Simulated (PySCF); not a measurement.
C$_{3}$H$_{4}$F$_{2}$Si: excited-state calculation

- system: C$_{3}$H$_{4}$F$_{2}$Si
- method: TDDFT PBE/def2-SVPD, vertical, gas phase, core orbitals frozen in the response (PySCF 2.14.0)

The geometry comes from this level: PBE0-D3(BJ)/def2-SVP.

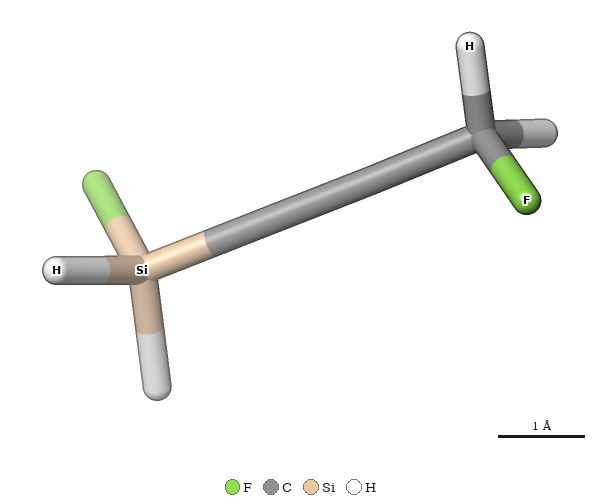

*The input geometry (stick view, seen at a tilt).*

Bond lengths as drawn: C–C 1.22 to 1.46 Å, C–F 1.37 Å, C–H 1.10 Å, C–Si 1.83 Å, F–Si 1.62 Å and H–Si 1.49 Å.

Key numbers:

| quantity | value |
| --- | --- |
| outcome | converged |
| total energy | −605.089289 hartree |
| HOMO | −7.11 eV |
| LUMO | −2.24 eV |
| dipole moment | 0.78 D |
| mean polarisability | 66.21 a.u. |
| vertical ionisation energy | 10.08 eV |
| vertical electron affinity | −0.24 eV |
| lowest singlet excitation | 4.93 eV |
| hardware | 1 CPU thread, shared host |
| wall time | 1.8 min |
| peak memory | 0.59 GiB |

The input:
```
{"job": {"kind": "uv", "xc": "PBE", "basis": "def2-SVPD", "ip": true}, "charge": 0, "multiplicity": 1}
F     -2.850419     1.041711    -0.137509
C     -2.205137    -0.142060    -0.363772
C     -0.769431    -0.031815    -0.132731
C      0.431437     0.038175     0.056779
Si     2.231753     0.143680     0.339258
F      2.875194    -1.323184     0.075640
H     -2.386660    -0.457471    -1.406299
H     -2.625871    -0.913873     0.304344
H      2.506186     0.524053     1.748379
H      2.843352     1.099209    -0.619339
```

The first line tells a small driver script what to run in PySCF; the rest is the geometry in Å.

Launched with:
```bash
OMP_NUM_THREADS=1 python <driver script> task.json out
```

Log:
```
coarse grid: 9536 points
cycle   1  E = -604.8853272457  dE =  5.056e-01  |g| = 6.984e-01  |ddm| = 7.559e+00
cycle   2  E = -604.5961829652  dE =  2.891e-01  |g| = 1.437e+00  |ddm| = 2.543e+00
cycle   3  E = -604.9653710075  dE = -3.692e-01  |g| = 2.516e-01  |ddm| = 1.572e+00
cycle   4  E = -604.9766882067  dE = -1.132e-02  |g| = 1.521e-01  |ddm| = 4.597e-01
cycle   5  E = -604.9821473233  dE = -5.459e-03  |g| = 5.121e-02  |ddm| = 2.100e-01
cycle   6  E = -604.9827540343  dE = -6.067e-04  |g| = 8.797e-03  |ddm| = 7.385e-02
cycle   7  E = -604.9827704569  dE = -1.642e-05  |g| = 3.642e-03  |ddm| = 1.849e-02
cycle   8  E = -604.9827729169  dE = -2.460e-06  |g| = 8.099e-04  |ddm| = 4.837e-03
final grid: 90248 points
cycle   9  E = -605.0892617405  dE = -1.276e-05  |g| = 1.124e-02  |ddm| = 9.017e-02
cycle  10  E = -605.0891987474  dE =  6.299e-05  |g| = 2.162e-02  |ddm| = 3.211e-02
cycle  11  E = -605.0892868828  dE = -8.814e-05  |g| = 2.746e-03  |ddm| = 1.935e-02
cycle  12  E = -605.0892883285  dE = -1.446e-06  |g| = 1.295e-03  |ddm| = 4.399e-03
cycle  13  E = -605.0892887495  dE = -4.210e-07  |g| = 2.348e-04  |ddm| = 1.512e-03
cycle  14  E = -605.0892887635  dE = -1.404e-08  |g| = 3.047e-05  |ddm| = 3.399e-04
cycle  15  E = -605.0892887636  dE = -1.328e-10  |g| = 1.885e-05  |ddm| = 6.460e-05
```

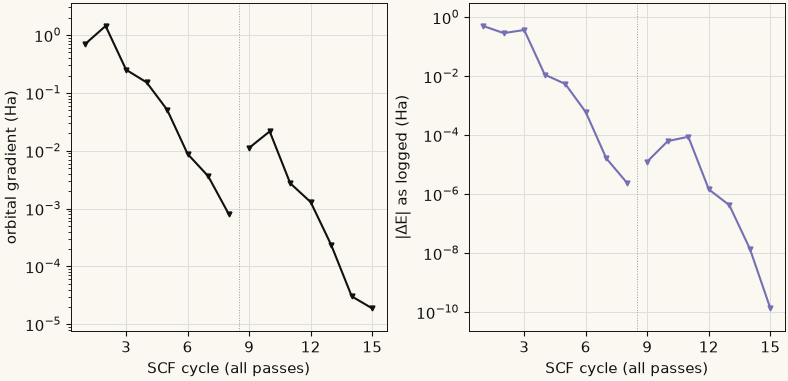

*Convergence of the self-consistent field: orbital gradient and size of the energy change against the SCF cycle. The dotted line marks the change from a coarse to the final integration grid.*

The first 8 cycles use a coarse grid, the final grid takes over at cycle 9, and the field converges after 15 cycles in all.

```
converged SCF energy = -605.0892887636

Static polarisability (au): isotropic 66.210, principal 50.942 51.504 96.183

Singlet excitations
state   eV       nm        f      main configurations
  1   4.9319    251.4   0.00075   H->L 1.00
  2   5.8010    213.7   0.01136   H-1->L 0.64, H->L+1 0.36
  3   6.3971    193.8   0.00111   H-2->L 0.98
  4   6.5437    189.5   0.00018   H-1->L+1 0.97
  5   6.8505    181.0   0.00016   H-4->L 0.99
  6   6.8926    179.9   0.00945   H-3->L 0.98
  7   6.9786    177.7   0.00048   H->L+2 0.99
  8   7.2260    171.6   0.39006   H-5->L 0.27, H->L+1 0.25, H->L+3 0.12
  9   7.2449    171.1   0.03536   H->L+3 0.86
 10   7.2950    170.0   0.25107   H-5->L 0.64, H->L+1 0.14

Triplet excitations (Tamm-Dancoff, eV): 4.5826 4.6282 5.1614 6.0619
Vertical ionisation energy (delta-SCF) = 10.0811 eV
Vertical electron affinity (delta-SCF) = -0.2359 eV
```

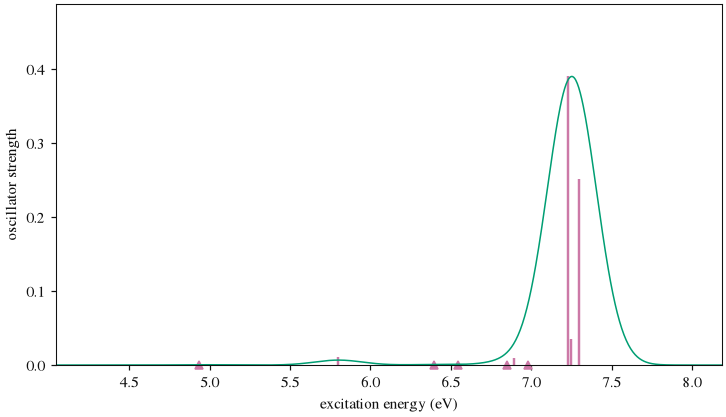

*Computed excitations as sticks (degenerate states added up, dark ones marked on the axis), with a Gaussian envelope of 0.35 eV full width at half maximum, scaled to the tallest.*

Of the 10 states the lowest lies at 4.93 eV (f = 0.001); the strongest line is at 7.23 eV, or 172 nm (f = 0.390).

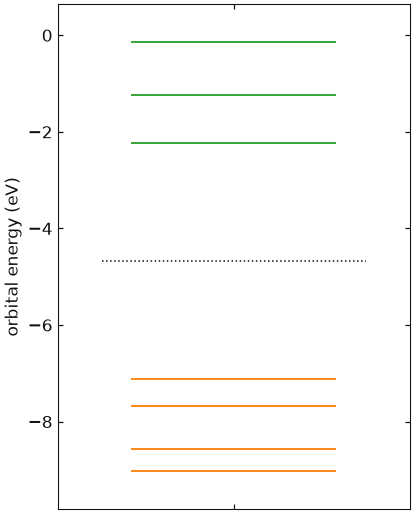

*Orbital energies near the frontier; the dotted line parts filled from empty levels, and levels within 0.02 eV of each other stand side by side.*

Highest filled −7.11 eV, lowest empty −2.24 eV, 4.87 eV apart.

Hardware used: one thread of Arm Neoverse N1. The machine was shared with other jobs.
